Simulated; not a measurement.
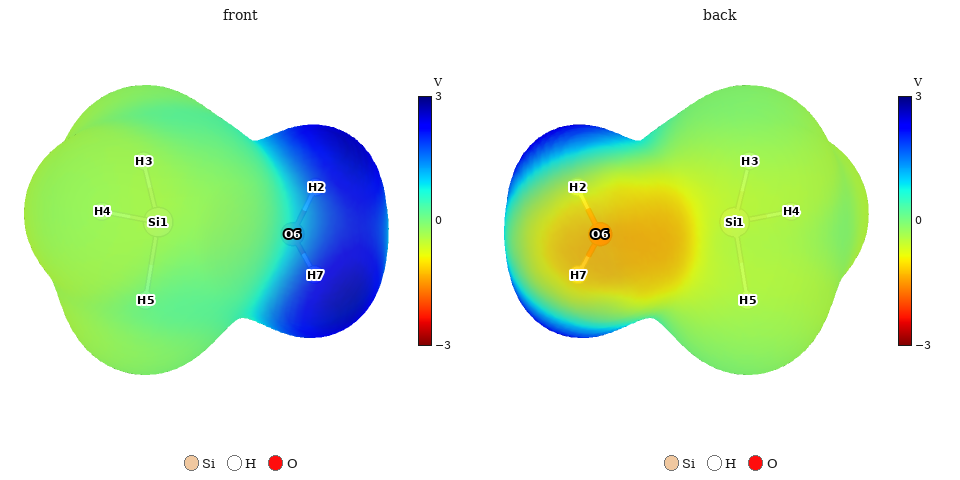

*H₃Si···H₂O (doublet). The molecular electrostatic potential painted on the density surface at 0.002 e/bohr³, seen from the front and from behind; the colour scale runs from red (negative) to blue (positive).*

Computed with UKS PBE/6-31G*.

The calculation's input:

```
crystal:
  periodic: [false, false, false]
  atoms:
    - { symbol: Si, position_ang: [0.00788, 0.012258, -0.103807] }
    - { symbol: H, position_ang: [0.010376, 0.017746, 1.373147] }
    - { symbol: H, position_ang: [1.421699, 0.005846, -0.597024] }
    - { symbol: H, position_ang: [-0.704333, 1.233238, -0.598099] }
    - { symbol: H, position_ang: [-0.700985, -1.215784, -0.590239] }
    - { symbol: O, position_ang: [-0.005428, -0.010061, 3.577111] }
    - { symbol: H, position_ang: [-0.542209, -0.844343, 3.56741] }
magnetization:
  spin_polarized: true
  initial_magnetization: 1
basis:
  gaussian: { orbitals: "6-31G*" }
hamiltonian:
  xc: pbe
relax:
  f_tol: 0.03
  max_steps: 50
output:
  orbitals: {}
```

Command:

```sh
dft run input.yaml --threads 1 --pin off --max-ram 2048MiB --backend cpu --events-out ev --progress --plain --runs-dir out
```

The fields are those of the run's last geometry, not of the input's.

**Describe the electrostatic potential map.**

The most negative region (about −1.4 V, or −32 kcal/mol for a unit charge) lies over O6, the most positive (about +2.7 V, or +62 kcal/mol for a unit charge) over H2 and H7. O6 is a likely acceptor of a hydrogen bond.

Time and hardware: the PBE/6-31G* relaxation behind this (7 atoms in its input) took 52 s of wall time on one thread of Arm Neoverse V1, with a peak memory of 0.12 GiB. The host was shared with other jobs. The program was a development build.
